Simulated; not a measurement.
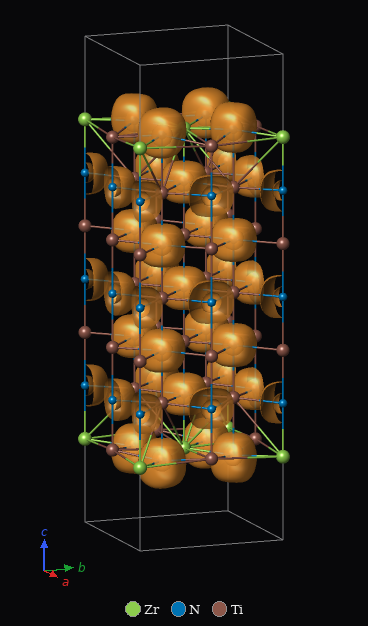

The picture shows: ZrTi₆N₇ (slab). Isosurface of the ELF at 0.65 (orange), seen slightly off an axis. Core shells and regions of very low density are left out. Sticks mark near contacts.

Computed without spin polarisation.

The calculation used DFT PBE, scalar-relativistic, plane waves, PAW.

Core electrons are frozen (PAW), and the valence fields are smoothed inside the atomic spheres.

**Where are the electrons localised?**

The ELF exceeds this value in 28 regions wrapped around N (the valence shell of each), counted in one cell of 56 atoms. Counts are for one cell; the picture repeats the cell along the surface. Along the contacts the grid gives the following. Ti–N (1.99 Å): the ELF peaks at about 0.80 in the valence shell of N, 0.6 Å from its nucleus, and is about 0.25 at the midpoint: no localised pair shows between them. Zr–N (2.12 Å): the ELF peaks at about 0.85 in the valence shell of N, 0.6 Å from its nucleus, and drops to about 0.25 between the two atoms; no localised pair shows between them.

Cost: the PBE relaxation behind this (56 atoms in its input) took 3.8 min (wall time) on 8 threads of Intel Xeon Platinum 8488C (Sapphire Rapids), with a peak memory of 11 GiB. The host was shared, and the program was a development build.
